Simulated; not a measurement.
# PaSi3: single-point calculation

System: PaSi3 (4 atoms in the cell).
Method: DFT, PBEsol, plane waves, PAW, Ueff = 1 eV on Pa f, no spin polarisation.

The structure was built on a prototype by a generator; it need not be a known phase.

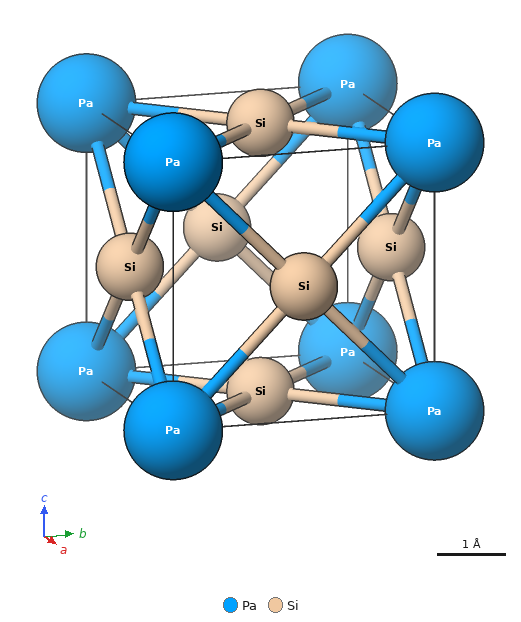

*The structure (ball-and-stick view of the cell of the calculation, seen slightly off an axis).*

### Input file
```yaml
crystal:
  lattice:
    - [4.0758059876, 0.0, 0.0]
    - [0.0, 4.0758059876, 0.0]
    - [0.0, 0.0, 4.0758059876]
  atoms:
    - { symbol: Pa, position: [0.0, 0.0, 0.0] }
    - { symbol: Si, position: [0.0, 0.5, 0.5] }
    - { symbol: Si, position: [0.5, 0.5, 0.0] }
    - { symbol: Si, position: [0.5, 0.0, 0.5] }
basis:
  ecutwfc: 420
  ecutrho_ratio: 4
kpoints:
  mp_grid: { grid: [8, 8, 8] }
hamiltonian:
  xc: pbesol
  hubbard: { sites: [{ species: Pa, l: f, u_eff: 1.0 }], double_counting: amf }
scf:
  occupations: { method: gaussian, width: 0.05 }
output:
  forces: true
  stress: true
  write_density: true
  write_potential: true
  elf: true
  volumetric_format: npy
```

Launched with:
```bash
dft run input.yaml --threads 4 --pin off --max-ram 4096MiB --backend cpu --events-out ev --progress --plain --runs-dir out
```

### Output
```
Pa: projections on atomic orbitals take those of the free atom [Xe 4f14 5d10] 5f2 6s2 6p6 6d1 7s2, of charge +0.00 (hamiltonian.pseudopotentials.projection_atoms); the dataset's partial waves leave at most 6.5e-5 of an orbital's norm unspanned inside its sphere
Si: projections on atomic orbitals take those of the free atom [Ne] 3s2 3p2, of charge +0.00 (hamiltonian.pseudopotentials.projection_atoms); the dataset's partial waves leave at most 6.1e-8 of an orbital's norm unspanned inside its sphere
band count auto-derived: 22, from the close of a first SCF at 17 (N_el = 25.0; filled up to band 13; 17 by the electrons, moments and atoms)
Engine: dft, aarch64-unknown-linux-gnu
Pseudopotentials: kind: paw
Pseudopotential: Pa, paw, valence charge 13, recommended cutoff 420 eV (normal), Pa.paw
Pseudopotential: Si, paw, valence charge 4, recommended cutoff 420 eV (normal), Si.paw
Functional definition: PBEsol
  exchange = pbesol_x
  correlation = pbesol_c
Crystal: 4 atoms, lattice volume = 67.708 Å³
Basis set: ecut = 420 eV, 1357 PW (Γ), exchange–correlation on 60×60×60 points (8 copies of the dense FFT grid, shifted against one another)
Bands: 17, of which v1, the nominal top of the filled ones, is band 13 counted from 1 (12 counted from 0)
Symmetry: 48 space group operations
Space group: Pm-3m (ITA 221), of the structure as read, at distance tolerance 4.1e-5 Å
k-points: 35 of 512
Non-local potential: Pa, projectors of the file, l = 0: 3, l = 1: 2, l = 2: 2, l = 3: 3
Non-local potential: Si, projectors of the file, l = 0: 2, l = 1: 2, l = 2: 2
PAW form: soft (Blöchl's): semilocal exchange-correlation on the pseudo side does not see the compensation charge
PAW frozen core: Pa, regenerated for the run's functional, and the local potential with it (the file was generated under x = pbe(κ = 0.804, μ = 0.2195149727645171), c = pbe(β = 0.06672455060314922))
PAW frozen core: Si, regenerated for the run's functional, and the local potential with it (the file was generated under x = pbe(κ = 0.804, μ = 0.2195149727645171), c = pbe(β = 0.06672455060314922))
PAW one-centre angular grid: Pa, 590 points (default); XC on 64 Gauss nodes
PAW one-centre angular grid: Si, 110 points (default); XC on 64 Gauss nodes
Initial density: superposition of atomic densities (chi_scale 0.1, normalization cell, long waves kept (reshape's long-wave potential 0.00 eV rms))
Initial wavefunctions: pseudopotential atomic-orbital guess
Functional: x = pbesol(κ = 0.804, μ = 0.12345679012345678), c = pbesol(β = 0.046)
SCF iter   1: F=—  HF=-15334.014532 eV  |F-HF|=—  |Δ(HF+E_count)|=         —  Δρ=3.63e-2  dr2=1.95e0  ethr=3.10e-3  ⟨swp⟩=5.5  Hψ=3059  notcnv=0
preconditioner: auto → Resta (q_TF=auto, 2.311 Å⁻¹)  ε∞=6.7  [insulator: Δε(μ)=0.071 eV  Ē_g=9.061 eV  σ=0.050 eV  W_gap=0.68  n_scr=18 (ndim 8)  ℏωp=21.6 eV  f_vac=0.000  D(μ)=0.95/eV (n_scr^D=6)  ε∞_Penn≈6.7]
SCF iter   2: F=—  HF=-15333.582416 eV  |F-HF|=—  |Δ(HF+E_count)|=   4.32e-1  Δρ=2.25e-2  dr2=4.56e-1  ethr=3.10e-3  ⟨swp⟩=2.7  Hψ=1272  notcnv=0  defer=9
preconditioner: auto → Kerker (q_TF=auto, 2.311 Å⁻¹)  [metal: Δε(μ)=0.020 eV  Ē_g=9.240 eV  σ=0.050 eV  W_gap=0.22  n_scr=18 (ndim 8)  ℏωp=21.6 eV  f_vac=0.000  D(μ)=1.28/eV (n_scr^D=6)]
SCF iter   3: F=—  HF=-15333.436962 eV  |F-HF|=—  |Δ(HF+E_count)|=   1.45e-1  Δρ=9.97e-3  dr2=1.49e-1  ethr=1.82e-3  ⟨swp⟩=3.6  Hψ=1199  notcnv=0  defer=10
SCF iter   4: F=—  HF=-15333.412863 eV  |F-HF|=—  |Δ(HF+E_count)|=   2.41e-2  Δρ=2.17e-3  dr2=2.49e-3  ethr=5.98e-4  ⟨swp⟩=2.3  Hψ=1055  notcnv=0  defer=10
SCF iter   5: F=—  HF=-15333.413049 eV  |F-HF|=—  |Δ(HF+E_count)|=   1.87e-4  Δρ=3.09e-4  dr2=7.36e-5  ethr=9.96e-6  ⟨swp⟩=2.6  Hψ=1204  notcnv=0  defer=10
SCF iter   6: F=—  HF=-15333.413058 eV  |F-HF|=—  |Δ(HF+E_count)|=   8.59e-6  Δρ=2.44e-4  dr2=6.82e-5  ethr=2.95e-7  ⟨swp⟩=2.1  Hψ=956  notcnv=0  defer=10
SCF iter   7: F=—  HF=-15333.413050 eV  |F-HF|=—  |Δ(HF+E_count)|=   7.91e-6  Δρ=2.19e-5  dr2=6.18e-7  ethr=2.73e-7  ⟨swp⟩=2.6  Hψ=929  notcnv=0  defer=10
SCF iter   8: F=—  HF=-15333.413050 eV  |F-HF|=—  |Δ(HF+E_count)|=   2.55e-8  Δρ=9.87e-6  dr2=1.31e-7  ethr=4.00e-10  ⟨swp⟩=6.5  Hψ=2758  notcnv=0
SCF iter   9: F=-15333.413050 eV  HF=-15333.413050 eV  |F-HF|=6.37e-11  |Δ(HF+E_count)|=   1.83e-8  Δρ=3.79e-7  dr2=1.20e-10  ethr=4.00e-10  ⟨swp⟩=4.6  Hψ=2215  notcnv=0
SCF 1, on 17 bands, converged in 9 iterations: F = -15333.413050 eV; the run's SCF on all bands comes behind
  greatest PAW one-centre occupation: 0.984 electrons in one spin orbital (limit 2), on the Pa atom at site 0 (counted from 0), in its partial waves of l = 0
The result of the SCF on 17 bands, without a stress, told ahead of the SCF on all bands, whose result is the run's:
SCF converged after 9 iterations
Free energy (F): -15333.413050 eV
Harris-Foulkes:  -15333.413050 eV  (|F-HF|=6.37e-11)
Internal energy: -15333.411868 eV  (E = F + TS)
E sigma→0 (E₀):  -15333.412459 eV
Entropy (-TS):   -0.001182 eV (-0.296 meV/atom)
Fermi energy:    13.925316 eV
--- Per-component energies (eV) ---
  E_band       = 83.377693
  E_kinetic    = 376.454974
  E_local      = -457.697339  (includes V_loc(G=0)·N_el)
  E_nonlocal   = 270.571530
  E_hartree    = 165.109787
  E_xc         = -402.908815
  E_vxc        = -325.495088  (∫ρ·V_xc dr)
  E_hubbard    = -0.022776  (on-site DFT+U / exact-exchange correction)
  E_vhub       = -0.045552  (the Hubbard potential's part of the band-sum identity)
  E_paw        = -13777.725663  (= ΣΔE_a)
  E_vpaw       = -110.630672  (= ΣTr[D̂ρ^β])
  E_aug_tail   = 0.000022  (compensation charges beyond the density's cutoff)
  E_ewald      = -1507.446033
  E_core_change = 0.252444  (= ΣΔE_core)
  E_smearing   = -0.001182  (= −TS)
  E_closure    = -0.000000  (closes the sum)
  Σ components = -15333.413050   (vs F -15333.413050, Δ=0.00e0)
DFT+U double counting: amf (around mean field; hamiltonian.hubbard.double_counting)
--- Forces (eV/Å), atoms counted from 1 ---
  atom   1  Pa    -0.00000000     0.00000000     0.00000000
  atom   2  Si     0.00000000     0.00000000     0.00000000
  atom   3  Si     0.00000000    -0.00000000     0.00000000
  atom   4  Si     0.00000000    -0.00000000     0.00000000
  max |Σ_I F_I| component: 6.57e-31 eV/Å
--- Band table (eV; the first three rows and the last of 35) ---
  k-point 0: bands = ["-27.3598", "-4.1240", "-4.1240", "-4.1240", "1.9317", "8.1197", "8.1197", "10.9775", "10.9775", "10.9775", "13.4577", "13.4577", "13.4577", "15.0002", "15.0002", "15.0002", "15.5383"]
  k-point 1: bands = ["-27.3576", "-4.2437", "-4.1132", "-4.1132", "2.1711", "7.8796", "8.2398", "10.8432", "10.8432", "10.9925", "13.0521", "13.2152", "13.2152", "15.0261", "15.2423", "15.2423", "15.6105"]
  k-point 2: bands = ["-27.3524", "-4.5090", "-4.0870", "-4.0870", "2.8073", "7.0674", "8.5957", "10.4896", "10.4896", "11.5598", "12.1149", "13.0114", "13.0114", "15.0828", "15.4746", "15.4746", "15.6762"]
  k-point 34: bands = ["-27.3179", "-4.5233", "-4.5233", "-4.5233", "5.8457", "5.8457", "5.8457", "7.6565", "11.7806", "11.7806", "11.7806", "15.0141", "15.0141", "15.0141", "15.5524", "15.5524", "15.5524"]
Bands: 22, of which v1, the nominal top of the filled ones, is band 13 counted from 1 (12 counted from 0)
Initial density: handed on by an earlier stage of this run
iter 1 solved again at ethr=3.03e-7 eV; its pass at ethr=3.10e-3 eV (dr2=7.59e-5 eV) is discarded
SCF iter   1: F=—  HF=-15333.413050 eV  |F-HF|=—  |Δ(HF+E_count)|=         —  Δρ=5.39e-7  dr2=2.51e-10  ethr=3.03e-7  ⟨swp⟩=2.6  Hψ=5773  notcnv=0
eigensolver tolerance schedule: the retry pair's looser diagonalisation over-reported the residual by 302495.58 of it (diagonalisation noise at an unbounded share of the residual, at the tolerance the schedule requests for it); recorded, not acted on — ethr = c·dr2/N_el stays at c = 1.0e-1
preconditioner: auto → Resta (q_TF=auto, 2.311 Å⁻¹)  ε∞=5.6  [insulator: Δε(μ)=0.073 eV  Ē_g=10.089 eV  σ=0.050 eV  W_gap=0.67  n_scr=18 (ndim 8)  ℏωp=21.6 eV  f_vac=0.000  D(μ)=0.95/eV (n_scr^D=6)  ε∞_Penn≈5.6]
SCF iter   2: F=-15333.413050 eV  HF=-15333.413050 eV  |F-HF|=1.73e-10  |Δ(HF+E_count)|=   9.70e-8  Δρ=3.77e-7  dr2=1.72e-10  ethr=1.00e-12  ⟨swp⟩=10.5  Hψ=5345  notcnv=0
SCF 2 converged in 2 iterations: F = -15333.413050 eV  dr2 = 1.72e-10
```

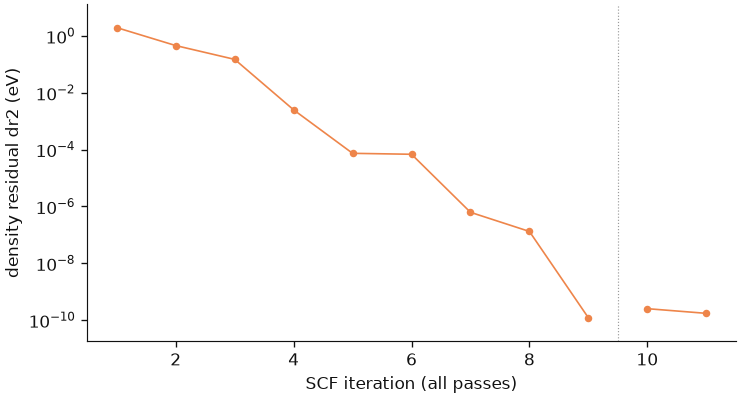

*Convergence of the self-consistent field: density residual dr2 against the SCF iteration. The dotted line parts a first SCF on fewer bands from the closing SCF on all bands, which starts from the first one's density.*

The passes take 9 and 2 iterations.

```
SCF converged after 11 iterations (9 of them on 17 bands)
Free energy (F): -15333.413050 eV
Harris-Foulkes:  -15333.413050 eV  (|F-HF|=1.73e-10)
Internal energy: -15333.411868 eV  (E = F + TS)
E sigma→0 (E₀):  -15333.412459 eV
Entropy (-TS):   -0.001182 eV (-0.296 meV/atom)
Fermi energy:    13.925312 eV
--- Per-component energies (eV) ---
  E_band       = 83.377611
  E_kinetic    = 376.455080
  E_local      = -457.698091  (includes V_loc(G=0)·N_el)
  E_nonlocal   = 270.571867
  E_hartree    = 165.110263
  E_xc         = -402.908790
  E_vxc        = -325.495053  (∫ρ·V_xc dr)
  E_hubbard    = -0.022776  (on-site DFT+U / exact-exchange correction)
  E_vhub       = -0.045553  (the Hubbard potential's part of the band-sum identity)
  E_paw        = -13777.725854  (= ΣΔE_a)
  E_vpaw       = -110.630868  (= ΣTr[D̂ρ^β])
  E_aug_tail   = 0.000022  (compensation charges beyond the density's cutoff)
  E_ewald      = -1507.446033
  E_core_change = 0.252444  (= ΣΔE_core)
  E_smearing   = -0.001182  (= −TS)
  E_closure    = 0.000000  (closes the sum)
  Σ components = -15333.413050   (vs F -15333.413050, Δ=0.00e0)
DFT+U double counting: amf (around mean field; hamiltonian.hubbard.double_counting)
--- Forces (eV/Å), atoms counted from 1 ---
  atom   1  Pa    -0.00000000     0.00000000    -0.00000000
  atom   2  Si     0.00000000    -0.00000000     0.00000000
  atom   3  Si    -0.00000000    -0.00000000    -0.00000000
  atom   4  Si     0.00000000    -0.00000000     0.00000000
  max |Σ_I F_I| component: 1.51e-30 eV/Å
--- Stress (GPa, compression-positive) ---
       -0.052402      -0.000000      -0.000000
       -0.000000      -0.052402       0.000000
        0.000000       0.000000      -0.052402
  P = ⅓ Tr σ = -0.0524 GPa (-0.524 kbar)
--- Band table (eV; the first three rows and the last of 35) ---
  k-point 0: bands = ["-27.3598", "-4.1240", "-4.1240", "-4.1240", "1.9317", "8.1197", "8.1197", "10.9775", "10.9775", "10.9775", "13.4577", "13.4577", "13.4577", "15.0002", "15.0002", "15.0002", "15.5383", "15.5885", "16.3767", "16.3767", "16.3767", "17.3336"]
  k-point 1: bands = ["-27.3576", "-4.2437", "-4.1133", "-4.1133", "2.1711", "7.8796", "8.2398", "10.8432", "10.8432", "10.9925", "13.0521", "13.2152", "13.2152", "15.0261", "15.2423", "15.2423", "15.6104", "15.8791", "16.5310", "16.5310", "16.5890", "17.0486"]
  k-point 2: bands = ["-27.3524", "-4.5090", "-4.0870", "-4.0870", "2.8073", "7.0674", "8.5957", "10.4896", "10.4896", "11.5598", "12.1149", "13.0114", "13.0114", "15.0828", "15.4746", "15.4746", "15.6762", "15.9344", "16.7850", "16.8330", "16.8330", "17.4063"]
  k-point 34: bands = ["-27.3179", "-4.5233", "-4.5233", "-4.5233", "5.8457", "5.8457", "5.8457", "7.6565", "11.7806", "11.7806", "11.7806", "15.0140", "15.0140", "15.0140", "15.5523", "15.5523", "15.5523", "16.0365", "16.4187", "18.3367", "18.3367", "20.3916"]
Occupation matrices written to [file]
```

### File v_z.tsv
```
# z_ang	v_es[eV]	v_tot[eV]
# format = dft-planar-average/11
# xc	pbesol
# density_cutoff_ev	1680
# datasets	Pa=:simpson_from_first_knot:soft:shift=-1210173	Si=:simpson_from_first_knot:soft:shift=-540422
# lattice	4.075805988	0.000000000	0.000000000
# lattice	0.000000000	4.075805988	0.000000000
# lattice	0.000000000	0.000000000	4.075805988
# sites	4
# site	91	0.000000000	0.000000000	0.000000000
# site	14	0.000000000	2.037902994	2.037902994
# site	14	2.037902994	2.037902994	0.000000000
# site	14	2.037902994	0.000000000	2.037902994
0.000000	-4.526026e0	-1.826035e1
0.135860	-4.005382e0	-1.763517e1
0.271720	-2.510058e0	-1.583681e1
0.407581	-2.306129e-1	-1.307652e1
0.543441	2.539749e0	-9.737354e0
0.679301	5.413185e0	-6.347464e0
0.815161	7.920711e0	-3.427330e0
0.951021	9.716972e0	-1.298313e0
1.086882	1.067342e1	-1.031976e-1
1.222742	1.060529e1	-5.248612e-2
1.358602	9.340947e0	-1.301078e0
1.494462	7.236071e0	-3.542735e0
1.630322	4.930737e0	-6.151418e0
1.766183	2.929322e0	-8.466336e0
1.902043	1.584478e0	-1.001981e1
2.037903	1.111507e0	-1.056905e1
2.173763	1.584478e0	-1.001981e1
2.309623	2.929322e0	-8.466336e0
2.445484	4.930737e0	-6.151418e0
2.581344	7.236071e0	-3.542735e0
2.717204	9.340947e0	-1.301078e0
2.853064	1.060529e1	-5.248612e-2
2.988924	1.067342e1	-1.031976e-1
3.124785	9.716972e0	-1.298313e0
3.260645	7.920711e0	-3.427330e0
3.396505	5.413185e0	-6.347464e0
3.532365	2.539749e0	-9.737354e0
3.668225	-2.306129e-1	-1.307652e1
3.804086	-2.510058e0	-1.583681e1
3.939946	-4.005382e0	-1.763517e1
```

### Key numbers

- outcome: converged
- space group (tolerance 0.01 Å): Pm-3m (221)
- electrons treated: 25
- free energy: −15333.4131 eV
- Fermi energy: 13.925 eV
- pressure: −0.05 GPa
- largest force (length of the vector): under 0.001 eV/Å
- hardware: 4 threads of Arm Neoverse V2, 24 GiB of memory available, shared host
- wall time: 2.5 s (CPU time 8.8 s)
- peak memory: 0.44 GiB

Settings chosen away from the usual ones: hamiltonian.hubbard = {"sites": [{"species": "Pa", "l": "f", "u_eff": 1.0}], "double_counting": "amf"}, magnetization = null. These settings are looser than, or depart from, a standard set-up, so the numbers are not reference values for this system. Spin–orbit coupling is left out, which matters for Pa.
